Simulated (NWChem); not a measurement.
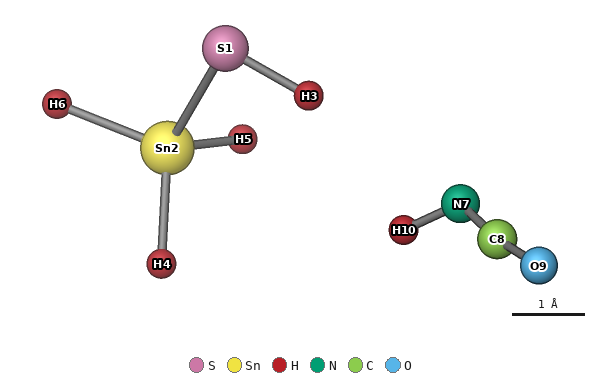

**Figure 1.** The structure (ball-and-stick view, seen at a tilt; atoms are numbered from 1 in the order of the input). Sticks mark near contacts.

**Single-point calculation of CH5NOSSn**

- system: CH5NOSSn
- method: SVWN5/STO-3G, RKS (NWChem 7.3.0)

Input file
```
start ch5nossn
title "CH5NOSSn SVWN5"
memory total 2200 mb

geometry noautosym nocenter noautoz
   S     1.027270   -0.894630    1.269420
   Sn   -0.319030    0.466870   -0.186680
   H     1.129570   -1.901430    0.386220
   H    -1.757630   -0.364430   -0.571780
   H     0.556270    0.817370   -1.607980
   H    -0.636430    1.876270    0.710820
   N     0.837720   -5.033820   -0.237460
   C     0.588560   -6.207880   -0.098170
   O     0.488740   -7.356350    0.036990
   H     0.156590   -4.300190   -0.317390
end

basis spherical bse
   * library STO-3G
end

dft
   xc slater vwn_5
   grid fine
   convergence energy 1e-08
   iterations 100
   mulliken
   print low
end

task dft
```

Hardware: 1 thread of AMD EPYC (Zen 4), 64 GiB of memory available, shared host.

Command:
```bash
nwchem ch5nossn.nw > ch5nossn.out
```

What the program printed
```
Northwest Computational Chemistry Package (NWChem) 7.3.0
             --------------------------------------------------------

           Job information
           ---------------

    nwchem branch   = 7.3.0
    use scalapack   = T
    input           = ch5nossn.nw
    prefix          = ch5nossn.
    data base       = ./ch5nossn.db
    status          = startup
    nproc           =        1

           Memory information
           ------------------

    heap     =     72089596 doubles =      550.0 Mbytes
    stack    =     72089601 doubles =      550.0 Mbytes
    global   =    144179200 doubles =     1100.0 Mbytes (distinct from heap & stack)
    total    =    288358397 doubles =     2200.0 Mbytes
    verify   = yes
    hardfail = no

           Directory information
           ---------------------

  0 permanent = .
  0 scratch   = .

                                NWChem Input Module
                                -------------------

                                  CH5NOSSn SVWN5
                                  --------------

 Scaling coordinates for geometry "geometry" by  1.889725989
 (inverse scale =  0.529177249)

                             Geometry "geometry" -> ""
                             -------------------------

 Output coordinates in angstroms (scale by  1.889725989 to convert to a.u.)

  No.       Tag          Charge          X              Y              Z
 ---- ---------------- ---------- -------------- -------------- --------------
    1 S                   16.0000     1.02727000    -0.89463000     1.26942000
    2 Sn                  50.0000    -0.31903000     0.46687000    -0.18668000
    3 H                    1.0000     1.12957000    -1.90143000     0.38622000
    4 H                    1.0000    -1.75763000    -0.36443000    -0.57178000
    5 H                    1.0000     0.55627000     0.81737000    -1.60798000
    6 H                    1.0000    -0.63643000     1.87627000     0.71082000
    7 N                    7.0000     0.83772000    -5.03382000    -0.23746000
    8 C                    6.0000     0.58856000    -6.20788000    -0.09817000
    9 O                    8.0000     0.48874000    -7.35635000     0.03699000
   10 H                    1.0000     0.15659000    -4.30019000    -0.31739000

      Atomic Mass
      -----------

      S                 31.972070
      Sn               117.901800
      H                  1.007825
      N                 14.003070
      C                 12.000000
      O                 15.994910

 Effective nuclear repulsion energy (a.u.)     438.1975396026

            Nuclear Dipole moment (a.u.)
            ----------------------------
        X                 Y               Z
 ---------------- ---------------- ----------------
    25.0171563971  -238.4414867391    14.4021497795

            XYZ format geometry
            -------------------
    10
 geometry
 S                     1.02727000    -0.89463000     1.26942000
 Sn                   -0.31903000     0.46687000    -0.18668000
 H                     1.12957000    -1.90143000     0.38622000
 H                    -1.75763000    -0.36443000    -0.57178000
 H                     0.55627000     0.81737000    -1.60798000
 H                    -0.63643000     1.87627000     0.71082000
 N                     0.83772000    -5.03382000    -0.23746000
 C                     0.58856000    -6.20788000    -0.09817000
 O                     0.48874000    -7.35635000     0.03699000
 H                     0.15659000    -4.30019000    -0.31739000

 ==============================================================================
                                internuclear distances
 ------------------------------------------------------------------------------
       center one      |      center two      | atomic units |  angstroms
 ------------------------------------------------------------------------------
    2 Sn               |   1 S                |     4.54574  |     2.40550
    3 H                |   1 S                |     2.53826  |     1.34319
    4 H                |   2 Sn               |     3.22304  |     1.70556
    5 H                |   2 Sn               |     3.22313  |     1.70561
    6 H                |   2 Sn               |     3.21401  |     1.70078
    8 C                |   7 N                |     2.28329  |     1.20826
    9 O                |   8 C                |     2.19340  |     1.16070
   10 H                |   7 N                |     1.89778  |     1.00426
 ------------------------------------------------------------------------------
                         number of included internuclear distances:          8
 ==============================================================================

 ==============================================================================
                                 internuclear angles
 ------------------------------------------------------------------------------
        center 1       |       center 2       |       center 3       |  degrees
 ------------------------------------------------------------------------------
    2 Sn               |   1 S                |   3 H                |    93.95
    1 S                |   2 Sn               |   4 H                |   109.44
    1 S                |   2 Sn               |   5 H                |   109.48
    1 S                |   2 Sn               |   6 H                |   104.72
    4 H                |   2 Sn               |   5 H                |   110.17
    4 H                |   2 Sn               |   6 H                |   111.45
    5 H                |   2 Sn               |   6 H                |   111.42
    8 C                |   7 N                |  10 H                |   125.39
    7 N                |   8 C                |   9 O                |   173.03
 ------------------------------------------------------------------------------
                            number of included internuclear angles:          9
 ==============================================================================

 Summary of "ao basis" -> "" (spherical)
 ------------------------------------------------------------------------------
       Tag                 Description            Shells   Functions and Types
 ---------------- ------------------------------  ------  ---------------------
 *                           STO-3G                   on all atoms

                                 NWChem DFT Module
                                 -----------------

                                  CH5NOSSn SVWN5

                      Basis "ao basis" -> "ao basis" (spherical)
                      -----
  [basis functions not shown]

 Summary of "ao basis" -> "ao basis" (spherical)
 ------------------------------------------------------------------------------
       Tag                 Description            Shells   Functions and Types
 ---------------- ------------------------------  ------  ---------------------
 S                           STO-3G                  5        9   3s2p
 Sn                          STO-3G                 11       27   5s4p2d
 H                           STO-3G                  1        1   1s
 N                           STO-3G                  3        5   2s1p
 C                           STO-3G                  3        5   2s1p
 O                           STO-3G                  3        5   2s1p

  Caching 1-el integrals
   Time after variat. SCF:      0.2

     ---------------------------------------------
      Total Density - Mulliken Population Analysis
     ---------------------------------------------

    Atom       Charge   Shell Charges
 -----------   ------   -------------------------------------------------------
    1 S   16    16.45   2.00  2.00  5.97  1.87  4.61
    2 Sn  50    49.08   2.00  2.00  6.00  2.00  5.99  2.01  5.98  1.20  1.94 10.00  9.96
    3 H    1     0.88   0.88
    4 H    1     1.20   1.20
    5 H    1     1.20   1.20
    6 H    1     1.20   1.20
    7 N    7     7.75   2.00  1.60  4.16
    8 C    6     4.96   2.00  0.97  2.00
    9 O    8     8.60   2.00  1.84  4.77
   10 H    1     0.69   0.69
   Time prior to 1st pass:      0.2

           Memory utilization after 1st SCF pass:
           Heap Space remaining (MW):       35.20            35201460
          Stack Space remaining (MW):       72.09            72089052

   convergence    iter        energy       DeltaE   RMS-Dens  Diis-err    time
 ---------------- ----- ----------------- --------- --------- ---------  ------
 d= 0,ls=0.0,diis     1  -6519.1494349106 -6.96D+03  5.04D-02  1.53D+00     0.9
 d= 0,ls=0.0,diis     2  -6518.6079755075  5.41D-01  4.06D-02  5.87D+00     1.2
 d= 0,ls=0.0,diis     3  -6519.1036550239 -4.96D-01  2.48D-02  2.03D+00     1.6
 d= 0,ls=0.0,diis     4  -6519.3538405189 -2.50D-01  6.91D-03  1.73D-01     2.0
 d= 0,ls=0.0,diis     5  -6519.3788807313 -2.50D-02  1.80D-03  5.98D-03     2.4
  Resetting Diis
 d= 0,ls=0.0,diis     6  -6519.3797297528 -8.49D-04  6.64D-04  9.41D-04     2.8
 d= 0,ls=0.0,diis     7  -6519.3798896612 -1.60D-04  5.77D-04  6.80D-05     3.2
 d= 0,ls=0.0,diis     8  -6519.3797624688  1.27D-04  4.54D-04  9.73D-04     3.6
 d= 0,ls=0.0,diis     9  -6519.3798990004 -1.37D-04  6.88D-05  1.10D-05     4.0
 d= 0,ls=0.0,diis    10  -6519.3799008997 -1.90D-06  1.26D-05  5.34D-07     4.4
 d= 0,ls=0.0,diis    11  -6519.3799009815 -8.18D-08  2.72D-06  1.10D-08     4.8
 d= 0,ls=0.0,diis    12  -6519.3799009838 -2.27D-09  3.82D-07  1.35D-10     5.2

         Total DFT energy =    -6519.379900983816
      One electron energy =    -9897.719986184007
           Coulomb energy =     3141.719334068342
    Exchange-Corr. energy =     -201.576788470783
 Nuclear repulsion energy =      438.197539602633

 Numeric. integr. density =       92.000015907141

     Total iterative time =      5.0s

     ---------------------------------------------
      Total Density - Mulliken Population Analysis
     ---------------------------------------------

    Atom       Charge   Shell Charges
 -----------   ------   -------------------------------------------------------
    1 S   16    16.09   2.00  2.00  5.95  1.92  4.22
    2 Sn  50    49.67   2.00  2.00  6.00  2.00  5.99  2.00  5.97  1.27  2.52 10.00  9.91
    3 H    1     1.00   1.00
    4 H    1     1.09   1.09
    5 H    1     1.08   1.08
    6 H    1     1.08   1.08
    7 N    7     7.35   1.99  1.51  3.85
    8 C    6     5.76   1.99  0.92  2.84
    9 O    8     8.14   2.00  1.88  4.26
   10 H    1     0.76   0.76

     -------------------------------------------
      Total Density - Lowdin Population Analysis
     -------------------------------------------

    Atom       Charge   Shell Charges
 -----------   ------   -------------------------------------------------------
    1 S   16    16.03   2.00  2.00  5.93  1.83  4.28
    2 Sn  50    49.66   2.00  2.00  6.00  2.00  5.99  2.00  5.91  1.20  2.66  9.99  9.91
    3 H    1     1.03   1.03
    4 H    1     1.10   1.10
    5 H    1     1.09   1.09
    6 H    1     1.09   1.09
    7 N    7     7.24   1.99  1.34  3.91
    8 C    6     5.89   1.99  0.95  2.95
    9 O    8     8.05   2.00  1.73  4.32
   10 H    1     0.82   0.82

 Task  times  cpu:        5.2s     wall:        5.2s
 Total times  cpu:        5.2s     wall:        5.2s
```

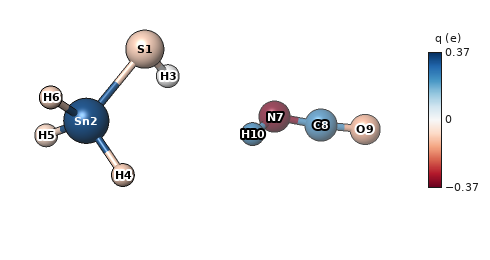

**Figure 2.** Mulliken charges, as the colour of each atom (ball-and-stick view, seen at a tilt; atoms are numbered from 1 in the order of the input). By element: S −0.09, Sn +0.33, H −0.09 to +0.24, N −0.35, C +0.24 and O −0.14 e.

Summary

```tsv
quantity	value
outcome	converged
total energy	−6519.379901 hartree
wall time	6 s
peak memory	0.12 GiB
```
